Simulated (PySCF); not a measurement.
## Electronic structure of C$_{3}$H$_{6}$S (Thioacetone) in real space

Input

```
{"job": {"kind": "nmr", "xc": "PBE0", "basis": "pcSseg-2"}, "charge": 0, "multiplicity": 1}
C     -1.220344    -0.119016     0.325081
C     -0.071184     0.314414    -0.523928
C      1.274914    -0.086426    -0.016127
S     -0.268106     1.166424    -1.886973
H     -1.079276     0.228096     1.354666
H     -1.250678    -1.213358     0.372419
H     -2.166894     0.251729    -0.060357
H      2.058244     0.137203    -0.736251
H      1.483437     0.453162     0.915265
H      1.290387    -1.151855     0.235674
```

Command:

```sh
OMP_NUM_THREADS=1 python probes_run.py task.json out
```

Geometry: PBE0-D3(BJ)/def2-TZVP.

All numbers below come from PySCF, PBE0/pcSseg-2, SCF density, gas phase, non-relativistic.

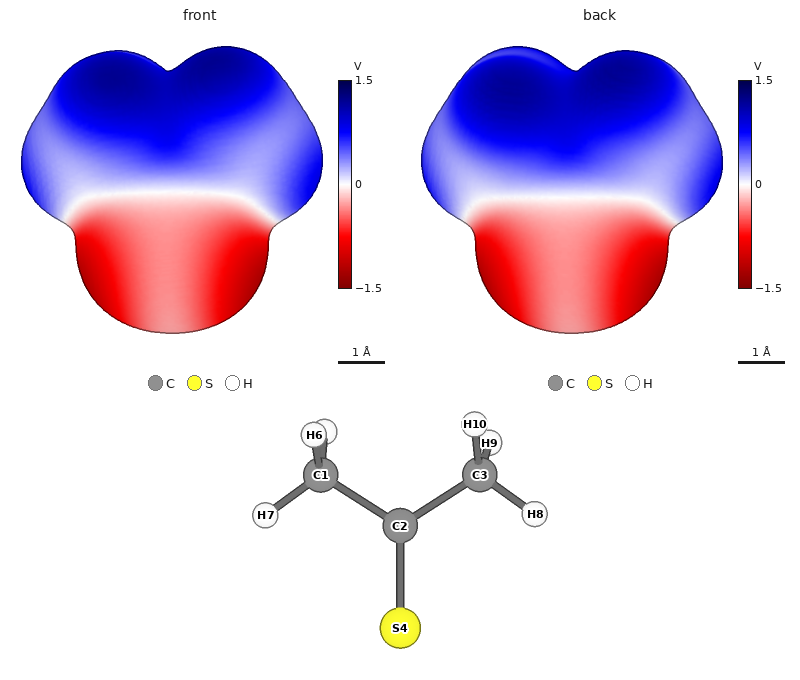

Figure 1. The electrostatic potential painted on the density surface at 0.002 e/bohr³, seen from the front and from behind; the colour scale runs from red (negative) to blue (positive). The bare structure is drawn below in the same view.

> Describe the electrostatic potential map.

The most negative region (about −1.2 V, or −28 kcal/mol for a unit charge) lies over S4, the most positive (about +1.2 V, or +28 kcal/mol for a unit charge) over H5, H6, H9 and H10.

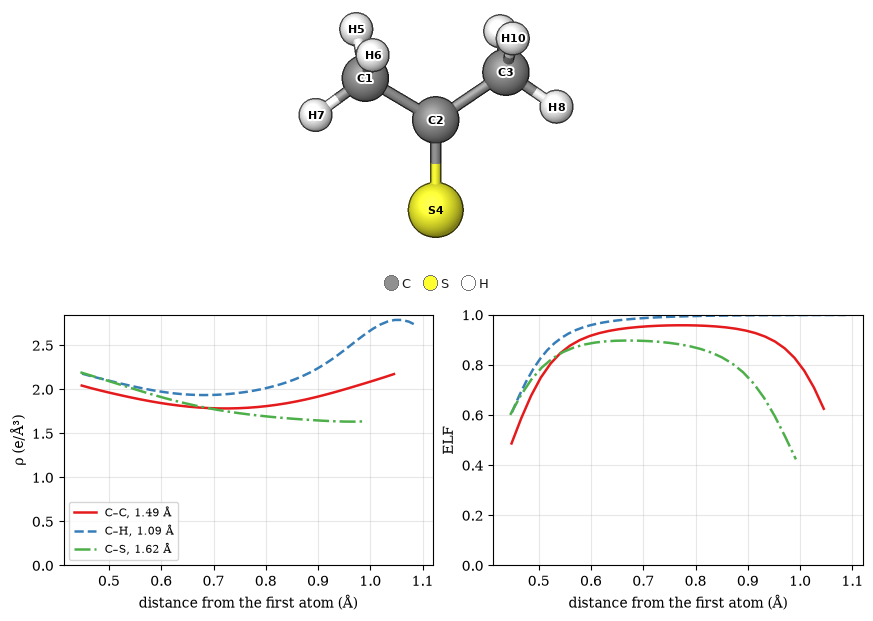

Figure 2. Electron density and electron localisation function along straight lines between neighbouring atoms. The curves leave out the atomic cores. The structure is drawn too.

> What can be read from the curves?

C–C (1.49 Å): the density is about 1.8 e/Å³ at the midpoint; the ELF peaks at about 0.95 between the atoms; a covalent bond.
C–H (1.09 Å): ρ is about 2 e/Å³ halfway; the ELF climbs to about 1 towards the hydrogen, as it does in any bond to H (an ordinary covalent bond to hydrogen).
C–S (1.62 Å): the density is about 1.7 e/Å³ at the midpoint; the ELF peaks at about 0.90 between the atoms: a covalent bond.

Run time: the PBE0/pcSseg-2 NMR shielding run behind this (10 atoms in its input) took 19 s (wall time) on one thread of Arm Neoverse V2, with a peak memory of 1.1 GiB. The host was shared with other jobs.
